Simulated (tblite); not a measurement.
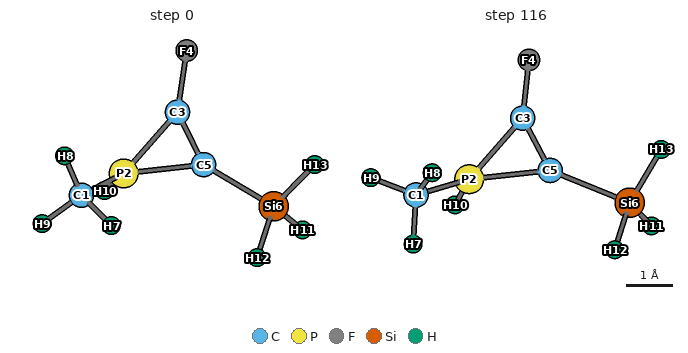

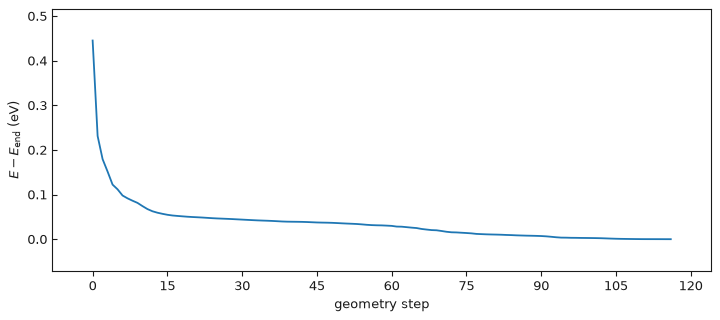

First and last geometry of a relaxation of C3H7FPSi (charge +1), with the history of the run. Style: ball-and-stick. Shown at a tilt.

These are results of GFN2-xTB geometry optimisation, gas phase in tblite, not measurements. 

> Read the history and describe the run.

It converged. The energy falls by 0.445 eV in 116 geometry steps. The atom that moves furthest after the best rigid fit is H7 (1.12 Å). By element the largest moves are H 1.12 Å, Si 0.27 Å, F 0.23 Å, C 0.21 Å, P 0.15 Å. Among the contacts that change: C3–F4 1.380 → 1.293 Å, C5–Si6 1.855 → 1.937 Å, C1–H9 1.120 → 1.092 Å, Si6–H12 1.483 → 1.458 Å. Among the angles between lasting bonds that change: C1–P2–C5 110.6° → 120.4°, P2–C5–Si6 143.9° → 152.3°, C3–C5–Si6 148.3° → 141.1°. Among other motions, torsion angles change about C1–P2 by about 60°.

```csv
step,"E − E(0), eV"
0,0.0000
1,-0.2140
2,-0.2659
3,-0.2937
4,-0.3229
5,-0.3334
6,-0.3473
7,-0.3536
8,-0.3590
9,-0.3638
10,-0.3710
16,-0.3920
21,-0.3961
27,-0.3996
32,-0.4024
38,-0.4055
43,-0.4067
49,-0.4090
55,-0.4129
60,-0.4154
66,-0.4222
71,-0.4285
77,-0.4333
83,-0.4357
88,-0.4375
94,-0.4416
99,-0.4425
105,-0.4442
110,-0.4450
116,-0.4452
```
